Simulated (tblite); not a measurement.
Run report: CH7NO2Si2, geometry relaxation

The run: geometry relaxation of CH7NO2Si2, SMILES O=CO[SiH2]N[SiH3]. Method and program: GFN2-xTB geometry optimisation, gas phase (tblite 0.8.0).

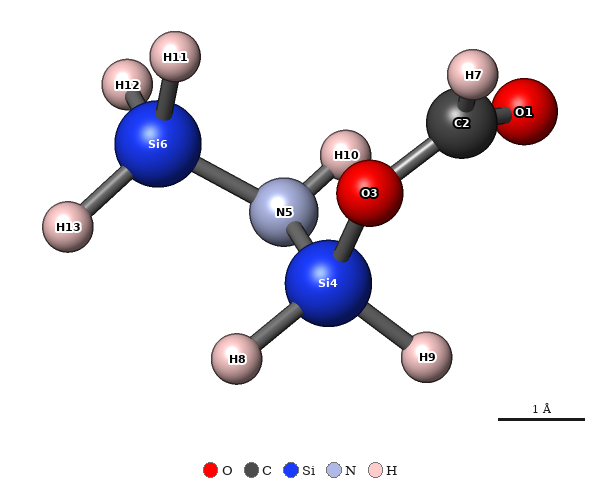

Fig. 1: The input geometry (ball-and-stick view, seen at a tilt; atoms are numbered from 1 in the order of the input).

The input:
```
{"job": {"xc": "GFN2-xTB", "basis": "xTB", "kind": "relax"}, "charge": 0, "multiplicity": 1}
O     -2.080700     0.339500     1.784300
C     -2.233700     0.467500     0.568700
O     -1.477900    -0.105500    -0.391900
Si    -0.263400    -1.161100    -0.120800
N      1.006100    -0.406600     0.692900
Si     1.806800     0.688000    -0.313400
H     -3.006400     1.093700     0.111500
H      0.210900    -1.746900    -1.385500
H     -0.738600    -2.271600     0.748600
H      0.640600     0.060600     1.515700
H      0.865200     1.756900    -0.710700
H      2.891100     1.289000     0.495400
H      2.375400    -0.002800    -1.478700
```

The first line tells a small driver script what to run in tblite; the rest is the geometry in Å.

Hardware: 1 CPU thread, shared host.

Launch command:
```bash
OMP_NUM_THREADS=1 python <driver script> task.json out
```

The program's output:
```
step      E/eV     max force
  0    -552.46385    3.217
  1    -552.63389    3.794
  2    -552.71587    0.905
  3    -552.74316    0.481
  4    -552.78434    0.731
  5    -552.84227    1.256
  6    -552.88022    0.955
  7    -552.90881    0.334
  8    -552.92544    0.389
  9    -552.94645    0.736
 10    -552.96736    0.661
 11    -552.97892    0.278
 12    -552.98514    0.235
 13    -552.99016    0.282
 14    -552.99542    0.307
 15    -553.00022    0.210
 16    -553.00404    0.163
 17    -553.00717    0.179
 18    -553.01015    0.215
 19    -553.01324    0.217
 20    -553.01618    0.186
 21    -553.01881    0.198
 22    -553.02098    0.153
 23    -553.02270    0.115
 24    -553.02378    0.076
 25    -553.02452    0.105
 26    -553.02551    0.118
 27    -553.02682    0.134
 28    -553.02865    0.160
 29    -553.03065    0.141
 30    -553.03217    0.070
 31    -553.03289    0.066
 32    -553.03330    0.049
 33    -553.03373    0.051
 34    -553.03418    0.080
 35    -553.03461    0.079
 36    -553.03495    0.047
 37    -553.03520    0.037
 38    -553.03520    0.037
 39    -553.03529    0.026
 40    -553.03547    0.051
 41    -553.03552    0.042
 42    -553.03559    0.034
 43    -553.03588    0.041
 44    -553.03602    0.046
 45    -553.03624    0.033
 46    -553.03634    0.027
 47    -553.03643    0.025
 48    -553.03654    0.034
 49    -553.03670    0.042
 50    -553.03685    0.041
 51    -553.03697    0.028
 52    -553.03705    0.024
 53    -553.03713    0.025
 54    -553.03721    0.027
 55    -553.03729    0.029
 56    -553.03737    0.024
 57    -553.03744    0.021
 58    -553.03749    0.019
 59    -553.03753    0.019
 60    -553.03757    0.023
 61    -553.03761    0.023
 62    -553.03765    0.020
 63    -553.03769    0.015
 64    -553.03772    0.017
 65    -553.03774    0.016
 66    -553.03778    0.017
 67    -553.03783    0.017
 68    -553.03788    0.016
 69    -553.03792    0.017
 70    -553.03795    0.016
 71    -553.03797    0.016
 72    -553.03801    0.014
 73    -553.03804    0.020
 74    -553.03808    0.021
 75    -553.03812    0.020
 76    -553.03816    0.018
 77    -553.03820    0.018
 78    -553.03824    0.023
 79    -553.03828    0.018
 80    -553.03830    0.012
 81    -553.03831    0.012
 82    -553.03832    0.013
 83    -553.03834    0.015
 84    -553.03836    0.021
 85    -553.03839    0.019
 86    -553.03840    0.009
 87    -553.03841    0.010
 88    -553.03843    0.012
 89    -553.03845    0.020
 90    -553.03848    0.029
 91    -553.03853    0.022
 92    -553.03857    0.025
 93    -553.03859    0.014
 94    -553.03861    0.012
 95    -553.03862    0.010
 96    -553.03866    0.013
 97    -553.03870    0.018
 98    -553.03874    0.015
 99    -553.03877    0.013
100    -553.03880    0.012
101    -553.03883    0.015
102    -553.03888    0.017
103    -553.03894    0.021
104    -553.03898    0.019
105    -553.03900    0.012
106    -553.03901    0.005
107    -553.03901    0.005
108    -553.03901    0.005
109    -553.03902    0.007
110    -553.03903    0.008
111    -553.03903    0.007
112    -553.03904    0.004
113    -553.03904    0.004
114    -553.03904    0.005
115    -553.03905    0.005
116    -553.03905    0.005
117    -553.03906    0.006
118    -553.03906    0.006
119    -553.03907    0.005
120    -553.03907    0.005
121    -553.03908    0.005
122    -553.03908    0.007
123    -553.03909    0.008
124    -553.03910    0.009
125    -553.03911    0.013
126    -553.03914    0.016
127    -553.03916    0.016
128    -553.03918    0.013
129    -553.03920    0.011
130    -553.03921    0.009
131    -553.03923    0.009
132    -553.03924    0.010
133    -553.03925    0.007
134    -553.03926    0.007
135    -553.03927    0.007
136    -553.03928    0.007
137    -553.03929    0.012
138    -553.03931    0.015
139    -553.03933    0.015
140    -553.03935    0.016
141    -553.03938    0.015
142    -553.03941    0.013
143    -553.03945    0.018
144    -553.03950    0.021
145    -553.03957    0.023
146    -553.03961    0.025
147    -553.03965    0.026
148    -553.03968    0.021
149    -553.03972    0.013
150    -553.03976    0.018
151    -553.03982    0.016
152    -553.03986    0.017
153    -553.03989    0.013
154    -553.03991    0.021
155    -553.03993    0.017
156    -553.03996    0.022
157    -553.04001    0.023
158    -553.04007    0.023
159    -553.04018    0.027
160    -553.04028    0.029
161    -553.03310    0.554
162    -553.04037    0.024
163    -553.04041    0.015
164    -553.04064    0.019
165    -553.03531    0.578
166    -553.04078    0.019
167    -553.04091    0.023
168    -553.03568    0.494
169    -553.04100    0.044
170    -553.04126    0.073
171    -553.03511    0.700
172    -553.04158    0.034
173    -553.04187    0.040
174    -553.04048    0.580
175    -553.04284    0.024
176    -553.04367    0.037
177    -553.03708    0.421
178    -553.04350    0.105
179    -553.04484    0.201
180    -553.04589    0.308
181    -553.05009    0.314
182    -553.05662    0.296
183    -553.05835    0.526
184    -553.03562    0.881
185    -553.06111    0.231
186    -553.05890    0.223
187    -553.06435    0.064
188    -553.06527    0.091
189    -553.06624    0.184
190    -553.06703    0.093
191    -553.06800    0.054
192    -553.06868    0.056
193    -553.06932    0.053
194    -553.06967    0.035
195    -553.06997    0.029
196    -553.07026    0.055
197    -553.07063    0.056
198    -553.07099    0.053
199    -553.07126    0.032
200    -553.07143    0.031
201    -553.07160    0.030
202    -553.07186    0.035
203    -553.07221    0.033
204    -553.07246    0.028
205    -553.07256    0.030
206    -553.07262    0.031
207    -553.07269    0.028
208    -553.07279    0.040
209    -553.07294    0.049
210    -553.07309    0.056
211    -553.07323    0.038
212    -553.07335    0.035
213    -553.07348    0.026
214    -553.07364    0.035
215    -553.07389    0.061
216    -553.07427    0.056
217    -553.07471    0.080
218    -553.07494    0.072
219    -553.07539    0.040
220    -553.07565    0.041
221    -553.07587    0.039
222    -553.07608    0.046
223    -553.07625    0.053
224    -553.07641    0.046
225    -553.07657    0.039
226    -553.07672    0.042
227    -553.07684    0.043
228    -553.07694    0.027
229    -553.07705    0.024
230    -553.07722    0.042
231    -553.07734    0.033
232    -553.07747    0.030
233    -553.07760    0.031
234    -553.07779    0.036
235    -553.07803    0.058
236    -553.07826    0.064
237    -553.07813    0.105
238    -553.07871    0.042
239    -553.07892    0.038
240    -553.07927    0.136
241    -553.07990    0.091
242    -553.08038    0.115
243    -553.07743    0.392
244    -553.08141    0.069
245    -553.08205    0.139
246    -553.08192    0.458
247    -553.08357    0.054
248    -553.08420    0.064
249    -553.08239    0.422
250    -553.08563    0.063
251    -553.08638    0.055
252    -553.08454    0.516
253    -553.08860    0.073
254    -553.08984    0.075
255    -553.08888    0.503
256    -553.09284    0.077
257    -553.09425    0.072
258    -553.09217    0.549
259    -553.09697    0.066
260    -553.09764    0.135
261    -553.09854    0.179
262    -553.09913    0.062
263    -553.09954    0.047
264    -553.10014    0.060
265    -553.10037    0.056
266    -553.10063    0.037
267    -553.10096    0.038
268    -553.10126    0.051
269    -553.10147    0.045
270    -553.10162    0.022
271    -553.10170    0.019
272    -553.10176    0.024
273    -553.10182    0.022
274    -553.10189    0.018
275    -553.10195    0.012
276    -553.10200    0.016
277    -553.10204    0.015
278    -553.10206    0.013
279    -553.10209    0.013
280    -553.10212    0.021
281    -553.10216    0.027
282    -553.10219    0.025
283    -553.10221    0.018
284    -553.10223    0.011
285    -553.10225    0.010
286    -553.10226    0.010
287    -553.10228    0.009
288    -553.10229    0.007
289    -553.10231    0.010
290    -553.10232    0.011
291    -553.10233    0.007
292    -553.10233    0.006
293    -553.10234    0.005
294    -553.10234    0.006
295    -553.10235    0.007
296    -553.10235    0.005
297    -553.10236    0.006
298    -553.10236    0.006
299    -553.10236    0.006
300    -553.10237    0.005
301    -553.10237    0.005
302    -553.10237    0.004
303    -553.10238    0.006
304    -553.10238    0.006
305    -553.10238    0.005
306    -553.10239    0.002
```

Trajectory as extended XYZ (Å, eV, eV/Å), 8 of the 12 frames kept, from step=0 to step=306:
```
13
Properties=species:S:1:pos:R:3:forces:R:3 step=0 energy=-552.46385
O    -2.0807    0.3395    1.7843   -0.2740   0.2220  -3.1980
C    -2.2337    0.4675    0.5687    1.2170  -0.8300   1.8010
O    -1.4779   -0.1055   -0.3919   -1.6160   0.9940   0.8330
Si   -0.2634   -1.1611   -0.1208   -0.4870  -2.6390  -0.0130
N     1.0061   -0.4066    0.6929   -0.0350  -0.0440   1.1880
Si    1.8068    0.6880   -0.3134    1.4560   1.6940  -0.7610
H    -3.0064    1.0937    0.1115   -0.0800   0.0540   0.0480
H     0.2109   -1.7469   -1.3855   -0.3690   0.4480   0.1810
H    -0.7386   -2.2716    0.7486    0.0460   0.4270  -0.2250
H     0.6406    0.0606    1.5157    0.3170  -0.2300   0.2390
H     0.8652    1.7569   -0.7107    0.2240   0.0120  -0.1580
H     2.8911    1.2890    0.4954   -0.2410  -0.1460  -0.1160
H     2.3754   -0.0028   -1.4787   -0.1600   0.0380   0.1800
13
Properties=species:S:1:pos:R:3:forces:R:3 step=55 energy=-553.03729
O    -1.9933    0.4844    1.6547    0.0160  -0.0080   0.0020
C    -2.2983    0.4161    0.5007   -0.0130   0.0080   0.0020
O    -1.7236   -0.3345   -0.3990    0.0050   0.0010   0.0230
Si   -0.3659   -1.2687   -0.0524    0.0060  -0.0050   0.0010
N     0.9393   -0.3233    0.5481    0.0090  -0.0130  -0.0010
Si    1.9062    0.8382   -0.3125   -0.0050   0.0010   0.0070
H    -3.1266    1.0033    0.0633   -0.0190   0.0040  -0.0220
H    -0.0938   -1.7244   -1.4022   -0.0060  -0.0070   0.0020
H    -0.7226   -2.2612    0.9500    0.0040   0.0060  -0.0090
H     0.9500   -0.2196    1.5512    0.0020   0.0080  -0.0050
H     1.1221    1.9865   -0.7828    0.0000   0.0090  -0.0050
H     2.9172    1.2765    0.6484    0.0060  -0.0060   0.0120
H     2.4849    0.1273   -1.4515   -0.0050   0.0020  -0.0070
13
Properties=species:S:1:pos:R:3:forces:R:3 step=83 energy=-553.03834
O    -1.9934    0.5419    1.6386   -0.0010  -0.0040  -0.0140
C    -2.3134    0.4185    0.4932    0.0040   0.0000   0.0040
O    -1.7326   -0.3530   -0.3852    0.0060  -0.0030   0.0060
Si   -0.3631   -1.2724   -0.0484   -0.0030   0.0120   0.0050
N     0.9478   -0.3282    0.5427   -0.0030   0.0010  -0.0020
Si    1.9146    0.8414   -0.3081   -0.0110   0.0010   0.0060
H    -3.1636    0.9650    0.0424    0.0050  -0.0020   0.0020
H    -0.1053   -1.7324   -1.3994    0.0050  -0.0020   0.0000
H    -0.7069   -2.2644    0.9592    0.0000   0.0040  -0.0020
H     0.9575   -0.2199    1.5457   -0.0010   0.0000  -0.0030
H     1.1412    2.0132   -0.7382    0.0020   0.0000   0.0020
H     2.9482    1.2386    0.6474    0.0020  -0.0010   0.0040
H     2.4645    0.1520   -1.4738   -0.0060  -0.0060  -0.0080
13
Properties=species:S:1:pos:R:3:forces:R:3 step=139 energy=-553.03933
O    -2.0296    0.5478    1.6065    0.0130  -0.0060   0.0000
C    -2.3097    0.4197    0.4516   -0.0040   0.0040  -0.0040
O    -1.7064   -0.3626   -0.4017    0.0000   0.0020   0.0050
Si   -0.3512   -1.2834   -0.0210    0.0020   0.0000   0.0020
N     0.9590   -0.3315    0.5591    0.0010   0.0030  -0.0010
Si    1.8961    0.8542   -0.3015    0.0020  -0.0010  -0.0030
H    -3.1383    0.9712   -0.0317   -0.0040   0.0000  -0.0050
H    -0.0785   -1.7801   -1.3566    0.0000  -0.0010   0.0040
H    -0.7094   -2.2494    1.0058   -0.0020   0.0030   0.0030
H     0.9916   -0.2313    1.5622   -0.0090  -0.0120   0.0020
H     1.1380    2.0765   -0.5970   -0.0020   0.0010   0.0020
H     3.0192    1.1573    0.5857   -0.0020   0.0020  -0.0010
H     2.3149    0.2119   -1.5455    0.0050   0.0040  -0.0040
13
Properties=species:S:1:pos:R:3:forces:R:3 step=166 energy=-553.04078
O    -2.1222    0.5452    1.5334    0.0070   0.0160   0.0070
C    -2.2819    0.4519    0.3530   -0.0040  -0.0080  -0.0050
O    -1.6118   -0.3291   -0.4512    0.0010   0.0020  -0.0050
Si   -0.3441   -1.3100    0.0475    0.0030   0.0030  -0.0080
N     1.0152   -0.3863    0.5570   -0.0050  -0.0070   0.0020
Si    1.8347    0.8970   -0.2846   -0.0100  -0.0040   0.0000
H    -3.0456    1.0312   -0.2002    0.0120   0.0030  -0.0040
H    -0.1004   -1.9546   -1.2317   -0.0080  -0.0030  -0.0050
H    -0.7790   -2.1531    1.1491    0.0170   0.0000  -0.0010
H     1.2354   -0.4507    1.5372   -0.0020  -0.0100   0.0150
H     1.0351    2.1262   -0.3357   -0.0070   0.0070   0.0070
H     3.0615    1.1120    0.4837   -0.0030   0.0100  -0.0050
H     2.0987    0.4208   -1.6411    0.0000  -0.0090   0.0010
13
Properties=species:S:1:pos:R:3:forces:R:3 step=222 energy=-553.07608
O    -1.9602    0.9187    1.1891   -0.0180   0.0080   0.0060
C    -2.0512    0.5897    0.0450    0.0220  -0.0010   0.0090
O    -1.4311   -0.4082   -0.5229   -0.0350  -0.0070  -0.0290
Si   -0.3583   -1.4372    0.2336    0.0110   0.0030  -0.0090
N     1.1196   -0.5819    0.4341    0.0170  -0.0120   0.0070
Si    1.5794    1.0142   -0.1038    0.0010  -0.0010   0.0070
H    -2.7037    1.1121   -0.6824    0.0190  -0.0130   0.0090
H    -0.3184   -2.4669   -0.7992    0.0060   0.0050   0.0020
H    -0.8836   -1.8888    1.5147   -0.0030   0.0120   0.0090
H     1.8372   -1.0911    0.9225   -0.0210  -0.0050  -0.0040
H     0.6733    2.0155    0.4567    0.0160  -0.0090  -0.0130
H     2.9455    1.1701    0.3989   -0.0080   0.0100  -0.0100
H     1.5472    1.0542   -1.5701   -0.0080   0.0110   0.0160
13
Properties=species:S:1:pos:R:3:forces:R:3 step=250 energy=-553.08563
O    -1.7896    1.0898    0.8928   -0.0040  -0.0190  -0.0600
C    -1.9846    0.5713   -0.1670    0.0000   0.0120   0.0130
O    -1.4623   -0.5477   -0.5842   -0.0030   0.0180   0.0500
Si   -0.3792   -1.4417    0.3220    0.0010  -0.0200   0.0050
N     1.1363   -0.6345    0.2652    0.0090  -0.0160   0.0410
Si    1.5237    1.0566    0.0401    0.0130  -0.0270   0.0040
H    -2.6619    1.0008   -0.9294   -0.0030  -0.0060  -0.0050
H    -0.3633   -2.6655   -0.4645   -0.0100  -0.0030  -0.0490
H    -0.9072   -1.6201    1.6702    0.0010   0.0230   0.0060
H     1.9084   -1.2059    0.5655    0.0060   0.0020   0.0050
H     0.8407    1.8978    1.0188    0.0170  -0.0100  -0.0270
H     2.9777    1.0879    0.2219   -0.0090   0.0220  -0.0190
H     1.1571    1.4116   -1.3351   -0.0190   0.0230   0.0350
13
Properties=species:S:1:pos:R:3:forces:R:3 step=306 energy=-553.10239
O    -1.6562    1.2253    0.6636    0.0000  -0.0010   0.0000
C    -1.9406    0.5654   -0.2919   -0.0020   0.0000   0.0000
O    -1.4781   -0.6178   -0.5781    0.0000   0.0000   0.0010
Si   -0.3752   -1.4571    0.3546   -0.0010   0.0020  -0.0010
N     1.1359   -0.6438    0.2814    0.0010  -0.0020  -0.0010
Si    1.4863    1.0639    0.1181    0.0000   0.0000   0.0020
H    -2.6630    0.9026   -1.0602    0.0010   0.0010  -0.0010
H    -0.3451   -2.6967   -0.4077    0.0000   0.0010   0.0010
H    -0.9191   -1.5782    1.7044    0.0010  -0.0010   0.0000
H     1.9190   -1.2052    0.5725   -0.0010   0.0000  -0.0010
H     1.0678    1.8129    1.2986    0.0020   0.0010   0.0000
H     2.9433    1.0902   -0.0444   -0.0020   0.0010   0.0010
H     0.8206    1.5388   -1.0947    0.0000  -0.0020   0.0000
```

Key numbers:

```csv
quantity,value
outcome,converged
total energy,−553.1024 eV
wall time,1.7 s
peak memory,0.87 GiB
```

Hardware: one thread of Arm Neoverse V1. The machine was shared with other jobs.
